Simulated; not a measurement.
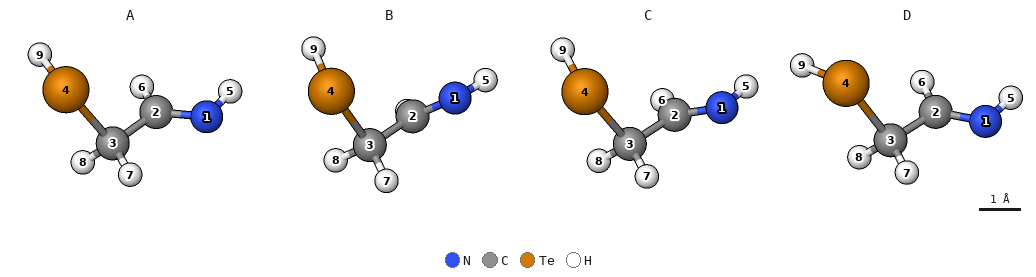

4 geometries from one relaxation of C2H5NTe (coarse preliminary run), in shuffled order. The picture is a ball-and-stick view, seen at a tilt.

The start comes from a force field.

Level of theory: RKS PBE-D4/def2-SVP. (force threshold 0.03 eV/Å; at most 200 steps)

> Put them in the order of the run, from the start to the converged end.

B, C, A, D. They are steps 0, 4, 6, 16, at +0.275 eV, +0.083 eV, +0.021 eV relative to the last. After 14 accepted moves (16 points after the start) the energy has fallen by 0.275 eV. Largest force component: 2.4 eV/Å at the start, 0.025 eV/Å at the end. The line search rejected the trial steps at points 7, 12 of the run, counted from 0. The forces were under the threshold at step 9 (counted from 0), but the run went on from there. H9 moves most after the best rigid fit: 0.83 Å. Largest moves by element: H 0.83 Å, N 0.69 Å, Te 0.26 Å, C 0.19 Å. Among the contacts that change: Te4–H9 1.729 → 1.685 Å, C2–H6 1.082 → 1.118 Å, C3–H7 1.131 → 1.106 Å, C2–C3 1.474 → 1.492 Å. Among the angles between lasting bonds that change: C2–N1–H5 116.4° → 109.8°, C3–Te4–H9 87.3° → 92.9°, C3–C2–H6 118.3° → 115.1°. Among other motions, groups turn about C2–C3 by about 45°, C3–Te4 by about 30°. The run took 17 s on 4 threads of Arm Neoverse V1, with other jobs on the host.
